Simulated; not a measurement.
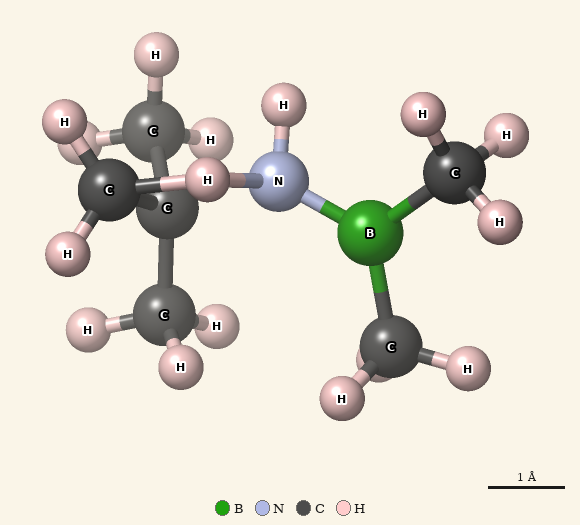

C6H16BN, before the constrained relaxation. Style: ball-and-stick. Shown at a tilt.

The reaction that was planned forms N2–H7 and breaks N2–C3, C6–H7 (atoms numbered from 1 in input order).

Theory: RKS PBE0-D4/def2-SVP.

Input
```yaml
crystal:
  periodic: [false, false, false]
  atoms:
    - {symbol: B, position_ang: [0.728400, 1.091400, 0.811000]}
    - {symbol: N, position_ang: [-0.412200, 0.542800, 0.192200]}
    - {symbol: C, position_ang: [-0.732500, -0.852500, -0.715700]}
    - {symbol: C, position_ang: [0.468600, -1.759000, -0.781200]}
    - {symbol: C, position_ang: [-1.190900, -0.396600, -2.081100]}
    - {symbol: C, position_ang: [-1.809800, -1.296200, 0.261100]}
    - {symbol: H, position_ang: [-1.322300, -0.172300, 0.911100]}
    - {symbol: C, position_ang: [2.145100, 0.382100, 0.918100]}
    - {symbol: C, position_ang: [0.492800, 2.476900, 1.570600]}
    - {symbol: H, position_ang: [-1.098000, 1.213400, -0.128300]}
    - {symbol: H, position_ang: [0.823300, -1.997100, 0.215400]}
    - {symbol: H, position_ang: [0.167300, -2.685900, -1.267800]}
    - {symbol: H, position_ang: [1.276700, -1.315400, -1.356100]}
    - {symbol: H, position_ang: [-0.392700, 0.121100, -2.610200]}
    - {symbol: H, position_ang: [-2.052900, 0.260800, -2.009400]}
    - {symbol: H, position_ang: [-1.480100, -1.266800, -2.665400]}
    - {symbol: H, position_ang: [-2.822900, -1.211600, -0.109100]}
    - {symbol: H, position_ang: [-1.629100, -2.245900, 0.737400]}
    - {symbol: H, position_ang: [2.087400, -0.543200, 1.487100]}
    - {symbol: H, position_ang: [2.559200, 0.125700, -0.054200]}
    - {symbol: H, position_ang: [2.870900, 1.017600, 1.419500]}
    - {symbol: H, position_ang: [1.100500, 2.564500, 2.468700]}
    - {symbol: H, position_ang: [0.769300, 3.313100, 0.927400]}
    - {symbol: H, position_ang: [-0.546100, 2.632900, 1.859000]}
basis:
  gaussian: {orbitals: def2-SVP}
hamiltonian: {xc: pbe0, dispersion: d4}
relax: {f_tol: 0.08, max_steps: 120, escape_saddle: false, constraints: [{distance: [1, 6]}, {distance: [1, 2]}, {distance: [5, 6]}]}
```

Predict the outcome.

Answer. The optimiser took 5 steps. The largest move after the best rigid fit is that of H24, 0.46 Å. Largest moves by element: H 0.46 Å, C 0.09 Å, N 0.04 Å, B 0.03 Å. Some distances before and after: B1–N2 1.409 → 1.429 Å, B1–C9 1.598 → 1.583 Å, C9–H23 1.091 → 1.105 Å, C4–H11 1.084 → 1.098 Å. Among the angles between lasting bonds that change: H7–C6–H18 116.6° → 119.9°, C3–C6–H7 79.4° → 76.4°, B1–C9–H24 113.0° → 115.3°. Among other motions, groups turn about B1–C9 by about 20°.

Final geometry:

```xyz
24

B     0.7244    1.1183    0.8241
N    -0.4253    0.5195    0.2234
C    -0.7407   -0.8599   -0.7102
C     0.4888   -1.7276   -0.8006
C    -1.2299   -0.3748   -2.0567
C    -1.7982   -1.3866    0.2561
H    -1.2601   -0.2974    0.9251
C     2.1278    0.3997    0.9404
C     0.5180    2.5269    1.5161
H    -1.1835    1.1660    0.0187
H     0.8590   -2.0140    0.1925
H     0.2051   -2.6522   -1.3279
H     1.3023   -1.2481   -1.3630
H    -0.4423    0.1459   -2.6225
H    -2.0971    0.2971   -1.9601
H    -1.5585   -1.2458   -2.6455
H    -2.8362   -1.2584   -0.0835
H    -1.6130   -2.4029    0.6278
H     2.0518   -0.4668    1.6206
H     2.5058    0.0083   -0.0156
H     2.8913    1.0707    1.3612
H     0.8560    2.4997    2.5661
H     1.1676    3.2685    1.0171
H    -0.5130    2.9136    1.4965
```

The end point in the same view:

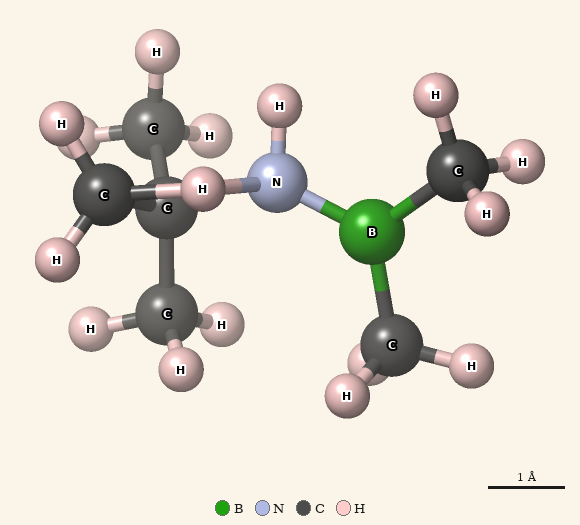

The PBE0-D4/def2-SVP run behind this (24 atoms in its input) took 9 s of wall time on one NVIDIA H100 GPU, with 6 threads (processor not recorded). The GPU was shared, and the program was a development build.
